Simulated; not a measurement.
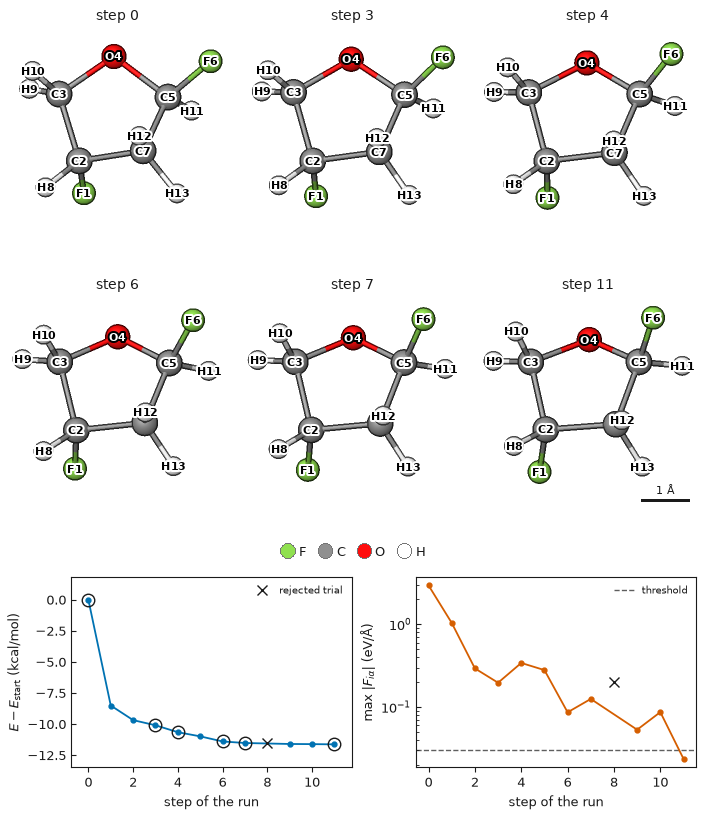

Frames of a relaxation of C₄H₆F₂O (coarse preliminary run), marked on the history of the run. A ball-and-stick model, seen at a tilt.

The start comes from a force field.

Method: RKS PBE-D4/def2-SVP. (force threshold 0.03 eV/Å; at most 200 steps)

> What happens along the run?

The atom that moves furthest after the best rigid fit is F6 (0.71 Å). Largest moves by element: F 0.71 Å, H 0.63 Å, O 0.59 Å, C 0.18 Å. Some distances before and after: F1–C2 1.328 → 1.394 Å, O4–C5 1.439 → 1.389 Å, C7–H13 1.147 → 1.107 Å, C3–H9 1.070 → 1.106 Å. Among the angles between lasting bonds that change: O4–C3–H10 102.7° → 111.2°, C5–C7–H13 108.0° → 112.9°, C2–C7–C5 99.7° → 104.3°. After 10 accepted moves (11 points after the start) the energy has fallen by 11.6 kcal/mol. The largest force component goes from 2.9 to 0.024 eV/Å. The line search rejected the trial step at point 8 of the run, counted from 0. From step 0 to 3: O and H atoms move most (0.16 Å), energy −10.1 kcal/mol. From step 3 to 4: F6 moves most (0.18 Å), energy −0.56 kcal/mol. From step 4 to 6: F6 moves most (0.19 Å), energy −0.74 kcal/mol. From step 6 to 7: F6 moves most (0.10 Å), energy −0.12 kcal/mol. From step 7 to 11: F and H atoms move most (0.13 Å), energy −0.11 kcal/mol.

Timing: the run behind this (13 atoms in its input) took 19 s (wall time) on 4 threads of Intel Xeon Platinum 8259CL. The command was `dft run in.yaml --threads 4 --pin off --events-out ev --progress --plain --max-ram 11315MiB`. The host was shared, so the time is rough. The program was a development build.
